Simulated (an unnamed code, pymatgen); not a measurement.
# An unknown phase: cell and symmetry from its lines

The list is the powder pattern of one crystalline phase, taken with neutrons of λ = 2.0775 Å. Its formula is Fe2CuP2. Its calculated density is 6.51 g/cm³.

The pattern is calculated, not measured: kinematic powder neutron diffraction, constant wavelength, bound coherent scattering lengths of natural elements, Lorentz factor 1/(sin² θ cos θ), nuclear scattering alone (pymatgen; isotropic B of 1.01 Å² (Cu), 1.06 Å² (Fe) and 1.18 Å² (P)). Listed are all lines between 10° and 90°.

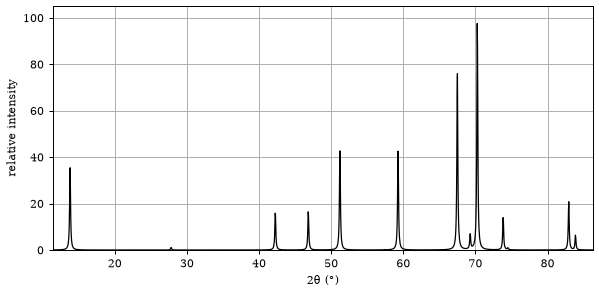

```csv
2θ (°),d (Å),I
13.801,8.6457,36.3
27.808,4.3229,1.1
42.254,2.8819,16.5
46.828,2.6141,16.8
51.211,2.4036,44.9
57.447,2.1614,0.1
59.271,2.1007,43.4
67.491,1.8699,77.2
69.271,1.8277,6.7
70.260,1.8052,100.0
73.844,1.7291,14.6
74.494,1.7162,0.8
82.935,1.5686,20.9
83.869,1.5544,6.4
```

Find the lattice, the cell and the symmetry.

The lines index on tetragonal axes, where 1/d² = (h² + k²)/a² + l²/c². Least squares over the listed lines gives 1/a² = 0.142997 and 1/c² = 0.003345 Å⁻².

```
2θ (°)  1/d² obs     hkl  1/d² calc
13.801   0.01338     002    0.01338
27.808   0.05351     004    0.05351
42.254   0.12040     006    0.12040
46.828   0.14634     101    0.14634
51.211   0.17310     103    0.17310
57.447   0.21405     008    0.21405
59.271   0.22661     105    0.22661
67.491   0.28599     110    0.28599
69.271   0.29937     112    0.29937
70.260   0.30688     107    0.30688
73.844   0.33445  0 0 10    0.33445
74.494   0.33951     114    0.33951
82.935   0.40640     116    0.40640
83.869   0.41390     109    0.41390
```

Cell: a = 2.6445 Å, c = 17.2915 Å; volume 120.9 Å³.

All indices obey h+k+l=2n, so the lattice is body-centred (I). The space group sets no further condition on zones or rows. Absences alone leave I4, I-4, I4/m, I422, I4mm, I-4m2, I-42m and I4/mmm; intensities must choose among them.

Z = ρV/(1.6605 M) = 6.51 × 120.9/(1.6605 × 237.18) = 2.00, so Z = 2.

The pattern was computed from this structure, Fe₂CuP₂, I4/mmm (no. 139):

| site | atom | x | y | z |
| --- | --- | --- | --- | --- |
| 2a | Cu | 0 | 0 | 0 |
| 4e | Fe | 0 | 0 | 0.3013 |
| 4e | P | 1/2 | 1/2 | 0.3714 |

A made-up structure: cell and coordinates come from a PBEsol relaxation of a made-up starting structure.

Measured cost of the runs behind these results (Fe2CuP2), all on 4 threads of Arm Neoverse V2, shared host:

| program | run | level | atoms | k-mesh | cutoff | wall time |
| --- | --- | --- | --- | --- | --- | --- |
| pymatgen | neutron powder pattern | – | – | – | – | 1.2 s |
| unnamed code | cell relaxation | PBEsol, spin-polarised | 5 | 12×12×12 | 420 eV | 5.7 min |

[Logs are printed without paths, hosts, clocks, repeated set-up lines and the standing remarks that a program may print on its own settings, such as how far it seeks lower states.]

[A formula made up here can match a known compound.]
